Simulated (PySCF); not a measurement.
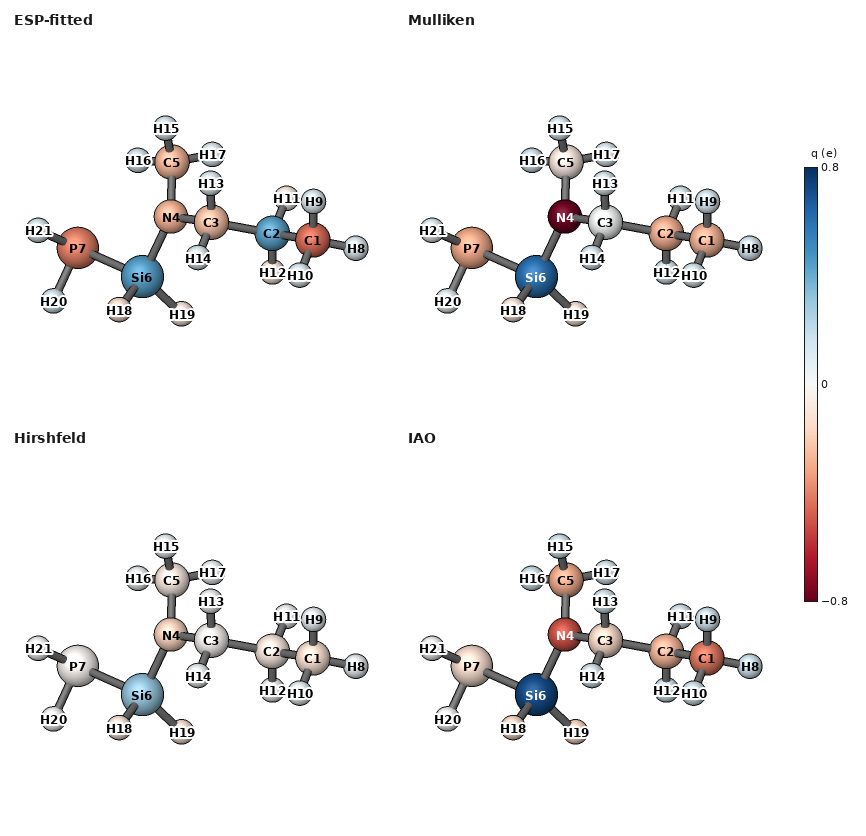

Atomic charges of one calculation by 4 schemes, on one colour scale. The geometry was computed by an optimisation with GFN2-xTB. No frequency run is at hand to confirm it as a minimum. Method: PBE0/pcSseg-1 (PySCF 2.14.0).

Question. On which atom do the schemes disagree most?

Answer. On C2 (from −0.28 to 0.43 e).

List the charges (e), one line for each set of equivalent atoms.

| atom | ESP-fitted | Mulliken | Hirshfeld | IAO |
| --- | --- | --- | --- | --- |
| C1 | −0.45 | −0.27 | −0.12 | −0.42 |
| C2 | 0.43 | −0.28 | −0.07 | −0.26 |
| C3 | −0.23 | 0.01 | −0.02 | −0.14 |
| N4 | −0.27 | −0.78 | −0.17 | −0.51 |
| C5 | −0.26 | −0.07 | −0.07 | −0.29 |
| Si6 | 0.44 | 0.60 | 0.31 | 0.71 |
| P7 | −0.40 | −0.30 | −0.02 | −0.12 |
| H8 | 0.09 | 0.12 | 0.04 | 0.14 |
| H9 | 0.10 | 0.11 | 0.04 | 0.14 |
| H10 | 0.10 | 0.11 | 0.04 | 0.14 |
| H11 | −0.05 | 0.12 | 0.04 | 0.13 |
| H12 | −0.08 | 0.13 | 0.03 | 0.13 |
| H13 | 0.09 | 0.11 | 0.04 | 0.13 |
| H14 | 0.10 | 0.12 | 0.04 | 0.13 |
| H15 | 0.12 | 0.11 | 0.04 | 0.13 |
| H16 | 0.13 | 0.14 | 0.03 | 0.14 |
| H17 | 0.09 | 0.10 | 0.03 | 0.12 |
| H18 | −0.13 | −0.09 | −0.09 | −0.14 |
| H19 | −0.08 | −0.09 | −0.10 | −0.16 |
| H20 | 0.13 | 0.07 | −0.01 | 0.00 |
| H21 | 0.12 | 0.06 | −0.01 | 0.00 |

The geometry is semi-empirical. Around P, Si such bond lengths and angles can be off by a tenth of an ångström or more and by several degrees, and values that hang on the shape move with them.

The PBE0/pcSseg-1 NMR shielding run behind this (21 atoms in its input) took 36 s of wall time on one thread of Arm Neoverse V2, with a peak memory of 0.93 GiB. The host was shared, so the time is rough.
